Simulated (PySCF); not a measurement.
```xyz
15

C    -2.5556   -0.3689   -0.0522
C    -1.1321    0.0506    0.0636
C    -0.6328    1.2787    0.5521
N     0.6778    1.3057    0.5253
N     1.0778    0.1213    0.0307
Si    2.7978   -0.1413   -0.1857
C     0.0006   -0.6519   -0.2584
H    -3.0103   -0.4467    0.9353
H    -3.1234    0.3632   -0.6251
H    -2.6273   -1.3352   -0.5457
H    -1.1878    2.1213    0.9171
H     3.1909    0.3932   -1.4903
H     2.9603   -1.5955   -0.1469
H     3.4348    0.5482    0.9253
H     0.1249   -1.6345   -0.6671
```

Geometry: GFN2-xTB.

Method: PySCF, PBE0/pcSseg-1, SCF density, gas phase, non-relativistic.

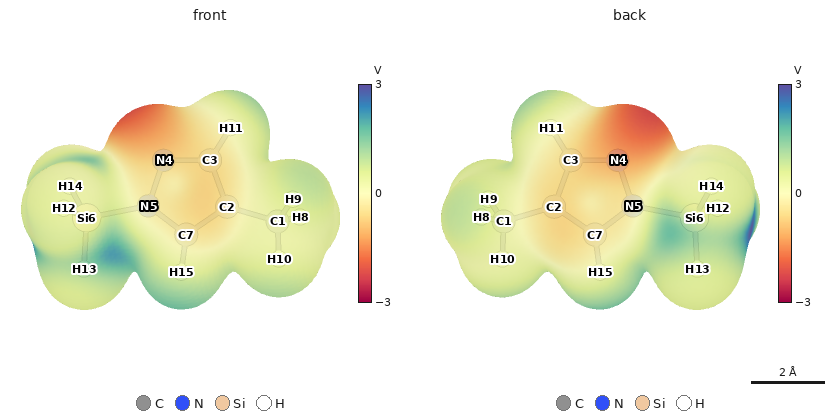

C4H8N2Si (SMILES Cc1cnn([SiH3])c1). The molecular electrostatic potential painted on the density surface at 0.004 e/bohr³, seen from the front and from behind; red is negative and blue positive.

> Which sites attract a positive test charge, and which a negative one?

A positive charge is drawn to the negative regions and a negative charge to the positive ones. The most negative region (about −2.2 V) lies over N4, the most positive (about +2.6 V) over Si6. N4 is a likely acceptor of a hydrogen bond.

> How polar is the molecule by this calculation?

Its dipole moment is 1.96 D.

Timing: the PBE0/pcSseg-1 NMR shielding run behind this (15 atoms in its input) needed 20 s (wall time) on one thread of Intel Xeon 6975P-C, with a peak memory of 0.74 GiB. The host was shared with other jobs, which can slow a run.
